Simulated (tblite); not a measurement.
**Run report: Si₃H₅ClO₂F₂, geometry relaxation**

- system: Si₃H₅ClO₂F₂, SMILES F[Si@H](O[SiH3])O[Si@H](F)Cl
- method: GFN2-xTB geometry optimisation, gas phase (tblite 0.8.0)

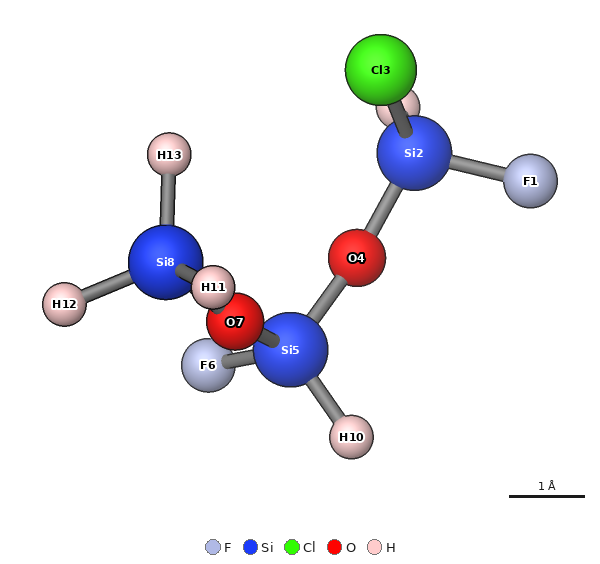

*The input geometry (ball-and-stick view, seen at a tilt; atoms are numbered from 1 in the order of the input).*

The input:
```
{"job": {"xc": "GFN2-xTB", "basis": "xTB", "kind": "relax"}, "charge": 0, "multiplicity": 1}
F     -3.396200     0.910800    -0.170400
Si    -2.384100    -0.026100     0.647400
Cl    -1.571900     1.087300     2.069500
O     -1.304000    -0.511200    -0.429600
Si     0.096800    -0.613300    -1.224400
F      0.404800    -2.181100    -1.250200
O      1.270000     0.118900    -0.433600
Si     2.299000     0.541900     0.763900
H     -3.115800    -1.182800     1.097200
H     -0.039200    -0.076400    -2.549500
H      2.620100     1.949600     0.447200
H      3.455200    -0.368800     0.632100
H      1.601400     0.380500     2.055700
```

The first line tells a small driver script what to run in tblite; the rest is the geometry in Å.

Run on 1 CPU thread, shared host.

Launch command:
```bash
OMP_NUM_THREADS=1 python <driver script> task.json out
```

The program's output:
```
step      E/eV     max force
  0    -824.43143    0.322
  1    -824.43525    0.228
  2    -824.43897    0.118
  3    -824.43919    0.077
  4    -824.43934    0.027
  5    -824.43937    0.027
  6    -824.43942    0.014
  7    -824.43944    0.016
  8    -824.43946    0.010
  9    -824.43946    0.006
 10    -824.43946    0.004
```

Trajectory as extended XYZ (Å, eV, eV/Å), 11 frames, from step=0 to step=10:
```
13
Properties=species:S:1:pos:R:3:forces:R:3 step=0 energy=-824.43143
F    -3.3962    0.9108   -0.1704   -0.0010  -0.0020   0.0000
Si   -2.3841   -0.0261    0.6474    0.0000   0.0030   0.0010
Cl   -1.5719    1.0873    2.0695    0.0040   0.0000  -0.0010
O    -1.3040   -0.5112   -0.4296    0.0020  -0.0010   0.0000
Si    0.0968   -0.6133   -1.2244   -0.0040   0.0000  -0.0020
F     0.4048   -2.1811   -1.2502    0.0000  -0.0010   0.0020
O     1.2700    0.1189   -0.4336    0.0120   0.0030   0.0150
Si    2.2990    0.5419    0.7639    0.1290   0.0710   0.1230
H    -3.1158   -1.1828    1.0972    0.0000   0.0010  -0.0030
H    -0.0392   -0.0764   -2.5495    0.0000   0.0010   0.0000
H     2.6201    1.9496    0.4472   -0.0630  -0.3060   0.0790
H     3.4552   -0.3688    0.6321   -0.2310   0.1950   0.0350
H     1.6014    0.3805    2.0557    0.1500   0.0350  -0.2500
13
Properties=species:S:1:pos:R:3:forces:R:3 step=1 energy=-824.43525
F    -3.3962    0.9108   -0.1704   -0.0020  -0.0010   0.0000
Si   -2.3841   -0.0260    0.6474    0.0040  -0.0010  -0.0040
Cl   -1.5719    1.0873    2.0695    0.0040   0.0000   0.0000
O    -1.3039   -0.5112   -0.4296   -0.0060   0.0010   0.0050
Si    0.0968   -0.6133   -1.2244    0.0170   0.0090   0.0100
F     0.4048   -2.1811   -1.2502   -0.0010  -0.0020   0.0010
O     1.2702    0.1190   -0.4334    0.0320   0.0100   0.0430
Si    2.3008    0.5429    0.7657    0.0390   0.0240   0.0350
H    -3.1158   -1.1828    1.0971    0.0000   0.0010  -0.0020
H    -0.0392   -0.0764   -2.5495    0.0000   0.0010  -0.0010
H     2.6192    1.9452    0.4483   -0.0410  -0.2160   0.0610
H     3.4519   -0.3660    0.6326   -0.1620   0.1450   0.0300
H     1.6036    0.3810    2.0521    0.1140   0.0280  -0.1770
13
Properties=species:S:1:pos:R:3:forces:R:3 step=2 energy=-824.43897
F    -3.3963    0.9107   -0.1704   -0.0020  -0.0010   0.0010
Si   -2.3840   -0.0260    0.6472   -0.0070   0.0030   0.0060
Cl   -1.5717    1.0873    2.0695    0.0040   0.0000   0.0000
O    -1.3042   -0.5112   -0.4294    0.0240  -0.0040  -0.0150
Si    0.0975   -0.6129   -1.2240    0.0410   0.0250   0.0400
F     0.4047   -2.1812   -1.2501   -0.0020   0.0100   0.0020
O     1.2716    0.1194   -0.4315   -0.0140  -0.0160   0.0080
Si    2.3030    0.5442    0.7676   -0.0820  -0.0440  -0.0730
H    -3.1158   -1.1827    1.0970    0.0000   0.0020  -0.0010
H    -0.0392   -0.0763   -2.5495    0.0030   0.0000   0.0080
H     2.6172    1.9348    0.4513    0.0100  -0.0020   0.0150
H     3.4441   -0.3591    0.6340    0.0010   0.0190   0.0130
H     1.6090    0.3823    2.0436    0.0230   0.0080  -0.0030
13
Properties=species:S:1:pos:R:3:forces:R:3 step=3 energy=-824.43919
F    -3.3963    0.9107   -0.1704   -0.0010  -0.0010   0.0000
Si   -2.3841   -0.0260    0.6473    0.0050  -0.0010  -0.0050
Cl   -1.5716    1.0873    2.0695    0.0040   0.0000   0.0000
O    -1.3038   -0.5113   -0.4296    0.0070   0.0030   0.0000
Si    0.0981   -0.6125   -1.2234    0.0100   0.0040   0.0080
F     0.4047   -2.1810   -1.2501   -0.0010   0.0120   0.0030
O     1.2715    0.1192   -0.4314   -0.0050  -0.0070   0.0040
Si    2.3020    0.5436    0.7667   -0.0540  -0.0280  -0.0480
H    -3.1158   -1.1827    1.0970    0.0000   0.0010  -0.0010
H    -0.0392   -0.0764   -2.5494    0.0050  -0.0020   0.0140
H     2.6173    1.9344    0.4516    0.0080  -0.0020   0.0130
H     3.4438   -0.3586    0.6342    0.0030   0.0150   0.0110
H     1.6096    0.3825    2.0433    0.0170   0.0060   0.0020
13
Properties=species:S:1:pos:R:3:forces:R:3 step=4 energy=-824.43934
F    -3.3964    0.9107   -0.1704    0.0000  -0.0020   0.0000
Si   -2.3839   -0.0260    0.6472    0.0040   0.0010  -0.0030
Cl   -1.5714    1.0873    2.0695    0.0030  -0.0010  -0.0020
O    -1.3035   -0.5112   -0.4296    0.0040   0.0040   0.0030
Si    0.0986   -0.6123   -1.2230   -0.0210  -0.0090  -0.0120
F     0.4047   -2.1806   -1.2500    0.0030   0.0040   0.0030
O     1.2712    0.1189   -0.4312   -0.0160  -0.0070  -0.0200
Si    2.3002    0.5427    0.7651   -0.0030   0.0000  -0.0010
H    -3.1158   -1.1827    1.0970    0.0010   0.0020  -0.0020
H    -0.0390   -0.0764   -2.5489    0.0060   0.0010   0.0110
H     2.6174    1.9337    0.4522    0.0040  -0.0040   0.0100
H     3.4435   -0.3576    0.6347    0.0050   0.0090   0.0070
H     1.6105    0.3828    2.0428    0.0090   0.0030   0.0070
13
Properties=species:S:1:pos:R:3:forces:R:3 step=5 energy=-824.43937
F    -3.3964    0.9107   -0.1704    0.0000  -0.0020   0.0000
Si   -2.3839   -0.0260    0.6471    0.0030   0.0010  -0.0020
Cl   -1.5714    1.0873    2.0694    0.0030  -0.0010  -0.0020
O    -1.3033   -0.5111   -0.4296   -0.0030   0.0040   0.0060
Si    0.0984   -0.6123   -1.2231   -0.0200  -0.0110  -0.0140
F     0.4047   -2.1805   -1.2499    0.0030  -0.0010   0.0030
O     1.2710    0.1187   -0.4315   -0.0080  -0.0020  -0.0150
Si    2.2998    0.5425    0.7648    0.0000   0.0020   0.0020
H    -3.1158   -1.1826    1.0969    0.0010   0.0020  -0.0020
H    -0.0389   -0.0764   -2.5487    0.0050   0.0030   0.0040
H     2.6175    1.9335    0.4525    0.0030  -0.0040   0.0080
H     3.4435   -0.3573    0.6348    0.0050   0.0070   0.0050
H     1.6108    0.3829    2.0429    0.0070   0.0020   0.0070
13
Properties=species:S:1:pos:R:3:forces:R:3 step=6 energy=-824.43942
F    -3.3964    0.9106   -0.1704    0.0000  -0.0010  -0.0010
Si   -2.3837   -0.0259    0.6470   -0.0040   0.0030   0.0060
Cl   -1.5711    1.0872    2.0693    0.0030   0.0000  -0.0010
O    -1.3032   -0.5109   -0.4294   -0.0090   0.0000   0.0040
Si    0.0976   -0.6127   -1.2236   -0.0060  -0.0080  -0.0050
F     0.4048   -2.1804   -1.2497    0.0020  -0.0120   0.0010
O     1.2703    0.1184   -0.4323    0.0020   0.0040  -0.0050
Si    2.2991    0.5422    0.7642    0.0020   0.0010   0.0030
H    -3.1157   -1.1825    1.0968    0.0010   0.0010  -0.0020
H    -0.0386   -0.0763   -2.5483    0.0000   0.0070  -0.0120
H     2.6178    1.9331    0.4532    0.0010  -0.0010   0.0050
H     3.4436   -0.3566    0.6353    0.0040   0.0040   0.0030
H     1.6115    0.3831    2.0431    0.0030   0.0010   0.0060
13
Properties=species:S:1:pos:R:3:forces:R:3 step=7 energy=-824.43944
F    -3.3964    0.9105   -0.1704   -0.0010   0.0000  -0.0010
Si   -2.3837   -0.0259    0.6471   -0.0050   0.0030   0.0070
Cl   -1.5710    1.0872    2.0693    0.0040   0.0010   0.0000
O    -1.3033   -0.5108   -0.4293   -0.0090  -0.0020   0.0010
Si    0.0972   -0.6130   -1.2238    0.0000  -0.0050  -0.0020
F     0.4049   -2.1805   -1.2496    0.0010  -0.0120   0.0010
O     1.2701    0.1184   -0.4328    0.0040   0.0040  -0.0010
Si    2.2988    0.5421    0.7641    0.0000   0.0000   0.0010
H    -3.1157   -1.1825    1.0967    0.0010   0.0000  -0.0010
H    -0.0385   -0.0761   -2.5483   -0.0010   0.0070  -0.0140
H     2.6179    1.9330    0.4535    0.0000   0.0000   0.0040
H     3.4438   -0.3562    0.6355    0.0030   0.0040   0.0020
H     1.6118    0.3832    2.0433    0.0030   0.0000   0.0040
13
Properties=species:S:1:pos:R:3:forces:R:3 step=8 energy=-824.43946
F    -3.3964    0.9104   -0.1704   -0.0020   0.0010  -0.0010
Si   -2.3838   -0.0257    0.6474   -0.0040   0.0020   0.0040
Cl   -1.5707    1.0872    2.0692    0.0040   0.0020   0.0020
O    -1.3036   -0.5108   -0.4292   -0.0040  -0.0040  -0.0030
Si    0.0966   -0.6134   -1.2242    0.0070   0.0000   0.0020
F     0.4051   -2.1810   -1.2495   -0.0020  -0.0070   0.0000
O     1.2698    0.1184   -0.4334    0.0040   0.0020   0.0020
Si    2.2985    0.5420    0.7639   -0.0020  -0.0020  -0.0010
H    -3.1156   -1.1824    1.0965   -0.0010  -0.0020   0.0000
H    -0.0383   -0.0758   -2.5487   -0.0020   0.0030  -0.0090
H     2.6181    1.9328    0.4540   -0.0010   0.0020   0.0020
H     3.4440   -0.3557    0.6359    0.0010   0.0020   0.0010
H     1.6123    0.3834    2.0437    0.0020  -0.0010   0.0010
13
Properties=species:S:1:pos:R:3:forces:R:3 step=9 energy=-824.43946
F    -3.3965    0.9104   -0.1705   -0.0020   0.0020  -0.0010
Si   -2.3839   -0.0256    0.6476   -0.0010   0.0010   0.0000
Cl   -1.5705    1.0872    2.0692    0.0040   0.0030   0.0020
O    -1.3038   -0.5109   -0.4292   -0.0010  -0.0040  -0.0040
Si    0.0966   -0.6136   -1.2243    0.0050   0.0010   0.0010
F     0.4051   -2.1813   -1.2495   -0.0030  -0.0020   0.0000
O     1.2698    0.1184   -0.4336    0.0020   0.0000   0.0020
Si    2.2984    0.5419    0.7638   -0.0020  -0.0010   0.0000
H    -3.1156   -1.1824    1.0965   -0.0020  -0.0020   0.0010
H    -0.0383   -0.0756   -2.5489   -0.0020   0.0000  -0.0030
H     2.6181    1.9328    0.4543   -0.0010   0.0020   0.0020
H     3.4441   -0.3555    0.6360    0.0010   0.0020   0.0000
H     1.6125    0.3834    2.0439    0.0010  -0.0010   0.0000
13
Properties=species:S:1:pos:R:3:forces:R:3 step=10 energy=-824.43946
F    -3.3965    0.9105   -0.1705   -0.0010   0.0010   0.0000
Si   -2.3840   -0.0255    0.6476    0.0010   0.0000  -0.0020
Cl   -1.5704    1.0873    2.0692    0.0030   0.0020   0.0010
O    -1.3039   -0.5109   -0.4292    0.0010  -0.0020  -0.0030
Si    0.0966   -0.6137   -1.2243    0.0020   0.0010  -0.0010
F     0.4050   -2.1815   -1.2494   -0.0030   0.0010   0.0000
O     1.2698    0.1184   -0.4336    0.0000  -0.0010   0.0000
Si    2.2983    0.5419    0.7638    0.0000   0.0000   0.0010
H    -3.1156   -1.1825    1.0965   -0.0010  -0.0010   0.0010
H    -0.0383   -0.0755   -2.5491   -0.0010  -0.0020   0.0010
H     2.6181    1.9328    0.4544   -0.0020   0.0010   0.0020
H     3.4442   -0.3554    0.6360    0.0010   0.0010   0.0000
H     1.6126    0.3834    2.0440    0.0010  -0.0010   0.0000
```

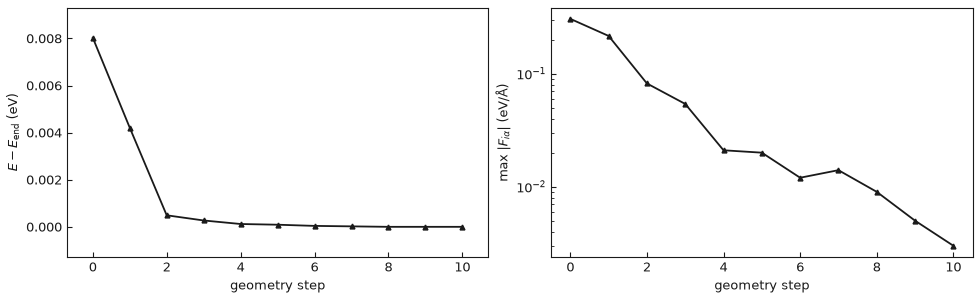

*Progress of the relaxation, step by step (steps are counted from 0).*

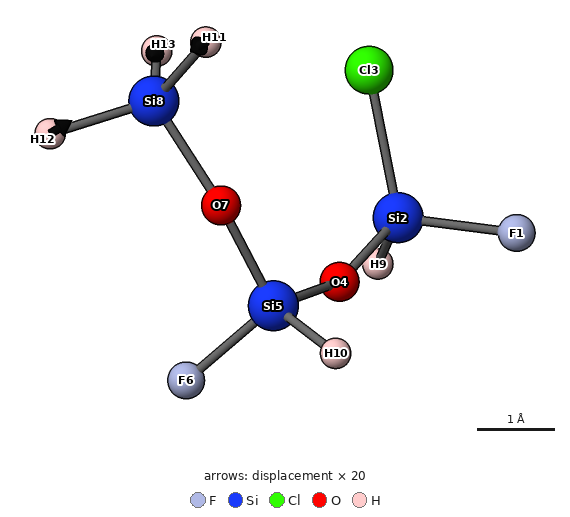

*The starting structure with the displacements as black arrows, magnified 20 times (ball-and-stick view, seen at a tilt). The two geometries are laid on each other by the best rigid fit.*

After 10 geometry steps the energy has fallen by 0.008 eV. Largest force component: 0.31 eV/Å at the start, 0.003 eV/Å at the end. H11 moves most after the best rigid fit: 0.018 Å. By element the largest moves are H 0.018 Å, Cl 0.002 Å, F 0.001 Å, Si 0.001 Å, O 0.001 Å. Distances before and after: Si8–H11 1.478 → 1.460 Å. (Atoms are counted from 1 in the order of the input.)

Results in brief:

```csv
quantity,value
outcome,converged
total energy,−824.4395 eV
peak memory,0.21 GiB
```

Timing: the GFN2-xTB geometry optimisation behind this (13 atoms in its input) took 0.09 s on one thread of Arm Neoverse V1. The machine was shared with other jobs.
